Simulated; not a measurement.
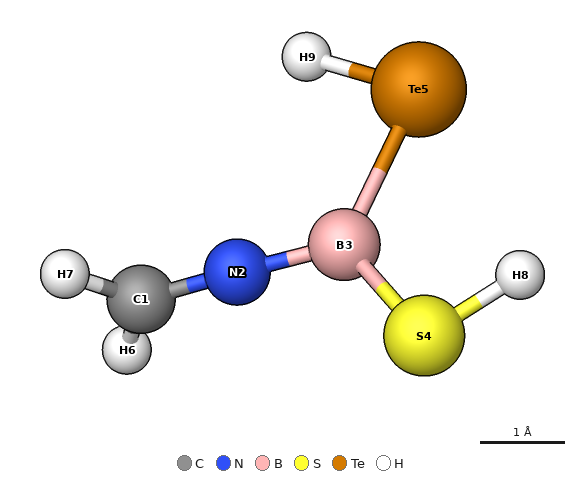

CH$_{4}$BNSTe, before the relaxation. Style: ball-and-stick. Shown from a free direction.

The start comes from PBE-D4/def2-SVP.

Computed with RKS PBE0-D4/def2-TZVP.

Input file:
```yaml
crystal:
  periodic: [false, false, false]
  atoms:
    - {symbol: C, position_ang: [1.378758, 1.085111, -0.764001]}
    - {symbol: N, position_ang: [0.567921, 0.233098, -0.322009]}
    - {symbol: B, position_ang: [-0.298856, -0.667527, 0.233849]}
    - {symbol: S, position_ang: [0.204967, -2.422340, 0.433606]}
    - {symbol: Te, position_ang: [-2.308872, -0.006254, 0.857358]}
    - {symbol: H, position_ang: [2.055828, 1.663693, -0.090353]}
    - {symbol: H, position_ang: [1.459641, 1.311512, -1.854371]}
    - {symbol: H, position_ang: [-0.941442, -2.845874, 1.032530]}
    - {symbol: H, position_ang: [-2.029445, 1.602382, 0.456391]}
basis:
  gaussian: {orbitals: def2-TZVP}
hamiltonian: {xc: pbe0, dispersion: d4}
relax: {f_tol: 0.005, max_steps: 150}
```

### Predict the outcome.

Over 15 accepted moves (18 points after the start) the energy falls by 0.055 eV. Largest force component: 0.64 eV/Å at the start, 0.0039 eV/Å at the end. The line search rejected the trial steps at points 2, 3, 6 of the run, counted from 0. The atom that moves furthest after the best rigid fit is N2 (0.32 Å). Largest moves by element: N 0.32 Å, H 0.30 Å, Te 0.19 Å, S 0.07 Å, B 0.07 Å, C 0.06 Å. Among the contacts that change: B3–Te5 2.206 → 2.174 Å, Te5–H9 1.681 → 1.656 Å, C1–H7 1.117 → 1.094 Å, B3–S4 1.837 → 1.816 Å. Bond angles that change, for instance: C1–N2–B3 176.6° → 152.7°. Cost: 41 s on 4 threads of AMD EPYC 9R45, with other jobs on the host.

Final geometry:

```xyz
9

C     1.3395    1.0423   -0.7719
N     0.4433    0.1932   -0.6098
B    -0.3185   -0.6427    0.1690
S     0.2298   -2.3542    0.4280
Te   -2.2034    0.0515    1.0011
H     1.9376    1.4313    0.0611
H     1.5639    1.4383   -1.7666
H    -0.8443   -2.7784    1.1109
H    -2.0595    1.5724    0.3614
```

The end point in the same view:

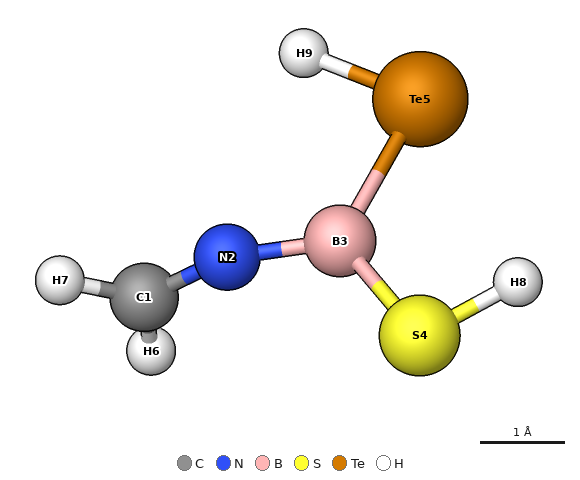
